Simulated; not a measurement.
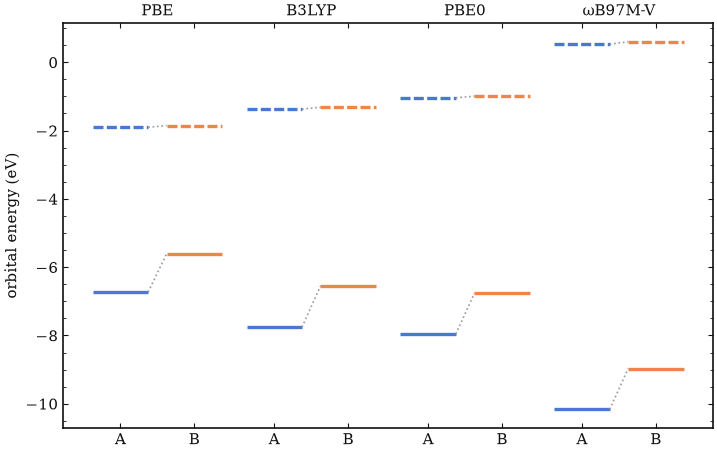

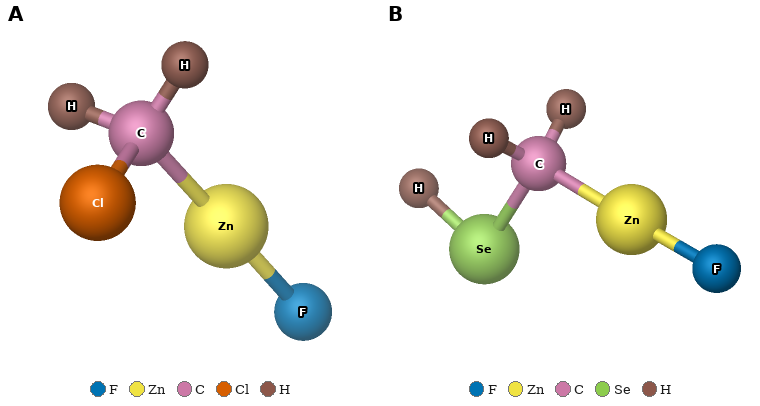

One change: A, CH₂ClFZn (SMILES [F][Zn][CH2]Cl), becomes B, CH₃FSeZn (SMILES [F][Zn][CH2][SeH]). Cl on C is replaced by SeH. HOMO (solid) and LUMO (dashed) computed in def2-TZVPP at PBE0-D4/def2-TZVP geometries, both minima by their frequencies, gas phase. Empty levels above zero depend strongly on the basis.

**What does the change do to HOMO and LUMO?**

PBE: the HOMO rises by 1.12 eV, the LUMO rises by 0.05 eV, and the separation goes from 4.82 to 3.76 eV. B3LYP: the HOMO rises by 1.20 eV, the LUMO rises by 0.06 eV, and the separation goes from 6.38 to 5.24 eV. PBE0: the HOMO rises by 1.18 eV, the LUMO rises by 0.04 eV, and the separation goes from 6.92 to 5.78 eV. ωB97M-V: the HOMO rises by 1.20 eV, the LUMO rises by 0.07 eV, and the separation goes from 10.69 to 9.57 eV.

**Do the functionals agree on the effect?**

They agree on the direction for both levels; the HOMO shift lies between 1.12 and 1.20 eV and the LUMO shift between 0.04 and 0.07 eV, while the separations themselves differ by up to 5.9 eV between functionals.

Note: one conformer of each flexible molecule.
